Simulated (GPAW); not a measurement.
# Deformation density of YSn₃

YSn₃ (space group Pm3̄m, No. 221), with a = 4.712 Å. Plotted is the density by PBE in GPAW (a 450 eV cutoff and 5 × 5 × 5 k-points) minus the superposed densities of free spherical atoms, in a plane that holds the shortest Sn–Sn distance. The geometry is the one relaxed with PBE. Red marks more electrons than in the free atoms, blue fewer; grey discs hide the 0.65 Å about each nucleus in or near the plane.

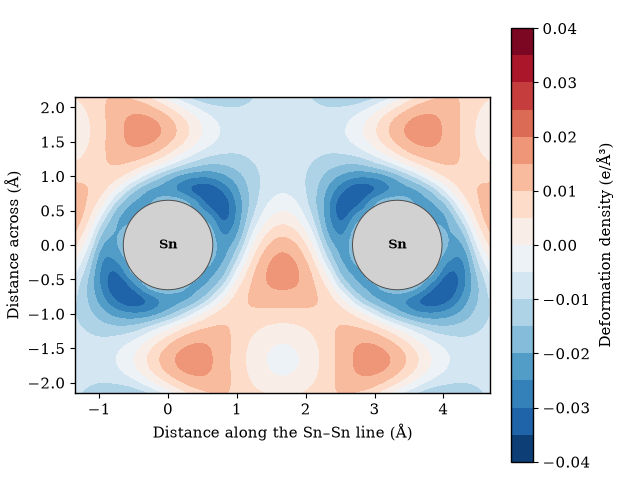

The two atoms are 3.33 Å apart, and the deformation density between them is highest about halfway, at 0.014 e/Å³. There is no strong ridge between the nuclei, as is usual for metals, whose bonding electrons are spread over the whole crystal. Summed over the region nearest to each atom, the charges are Sn −0.05 e and Y +0.15 e (positive: electrons lost). Whether YSn₃ takes this structure at room conditions isn't tested here.

Unless a measurement is named, the values are calculated.

Cost of the run (GPAW, SCF and density, PBE, YSn3, 4 atoms, k-mesh 5×5×5, cutoff 450 eV): 16 s of wall time on 4 MPI ranks of Arm Neoverse N1, shared host.
